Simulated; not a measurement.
# C₅H₇Ga (SMILES C=[C]1CC=[CH][GaH]1): what the fields show

```xyz
13

C    -0.6213   -2.1931    1.2985
C     0.1477   -1.5073    0.4388
C     0.3318    0.0022    0.5036
C     1.2470    0.5119   -0.5929
C     1.8166   -0.3100   -1.5033
Ga    1.2280   -2.1309   -1.0960
H    -0.7392   -3.2800    1.2320
H    -1.1747   -1.7049    2.1147
H    -0.6437    0.5224    0.4307
H     0.7416    0.3076    1.4866
H     1.4226    1.5978   -0.6047
H     2.4699    0.1087   -2.2745
H     1.4835   -3.5451   -1.7106
```

Geometry: B3LYP/def2-SVP.

Method: isolated molecule in a Gaussian basis; Kohn-Sham density functional theory, functional PBE0.

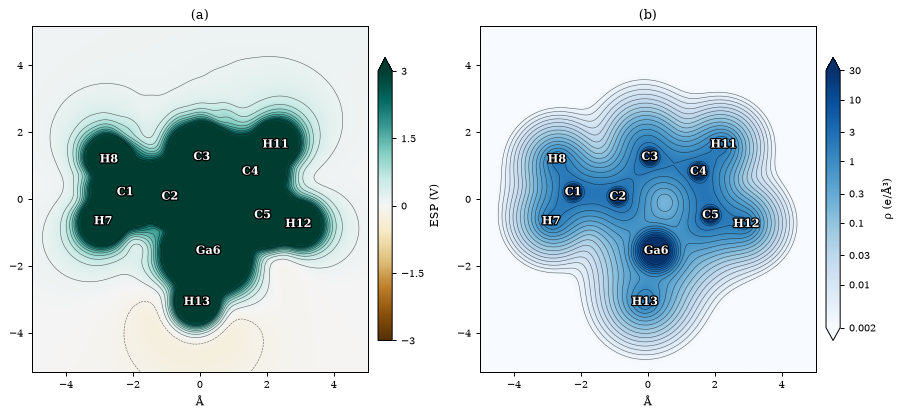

Figure 1. (a) molecular electrostatic potential; (b) total electron density on the plane of atoms Ga6, C5 and H12.

**Read the bonding off the picture.**

Atoms in the plane: C, Ga and H.
C–C (1.34 Å): ρ is about 2.2 e/Å³ halfway.
C–Ga (1.96 Å): the density is about 0.78 e/Å³ at the midpoint.
C–H (1.09 Å): ρ is about 1.9 e/Å³ halfway.
C–C (1.52 Å): the density is about 1.7 e/Å³ at the midpoint.
Ga–H (1.56 Å): the density is about 0.99 e/Å³ at the midpoint.
The potential has no marked negative region in this plane.

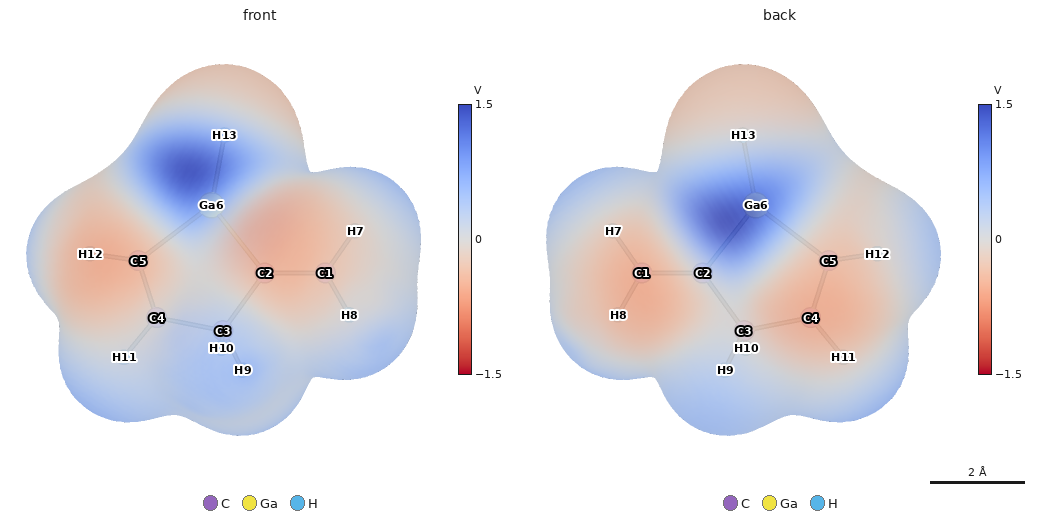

Figure 2. The molecular electrostatic potential painted on the density surface at 0.001 e/bohr³, seen from the front and from behind; red is negative and blue positive.

**Where is the surface potential most negative and most positive?**

The most negative region (about −0.6 V, or −14 kcal/mol for a unit charge) lies over the π face of C1, C2, C4 and C5, the most positive (about +1.4 V, or +32 kcal/mol for a unit charge) over Ga6.

**What dipole moment does the calculation give?**

Its dipole moment is 0.70 D.

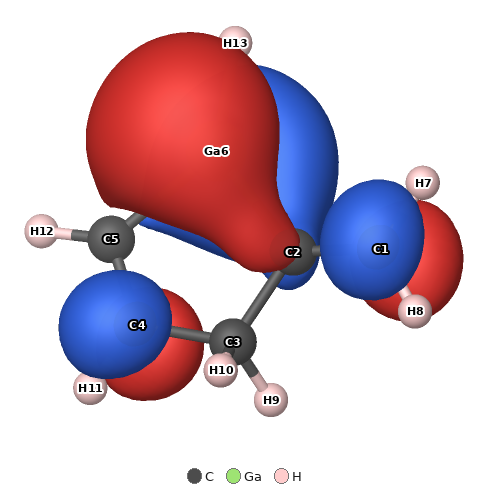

Figure 3. The LUMO at ±0.1 Å⁻³ᐟ² (blue and red are the two phases), seen at a tilt.

**Where does this orbital lie, and at what energy?**

Its weight (Hirshfeld) is mainly on Ga6 (about 50 %), C1 (about 15 %), C4 (about 10 %) and C2 (about 5 %). Its energy is −1.58 eV.

The run behind this (13 atoms in its input) took 8.1 s of wall time on 2 threads of Intel Xeon at 2.7 GHz. Launch command: `dft run input.yaml --threads 2 --pin off --max-ram 5220MiB --events-out events.jsonl --progress --plain --runs-dir runs`. The host was shared, so the time is rough. The program was a development build.
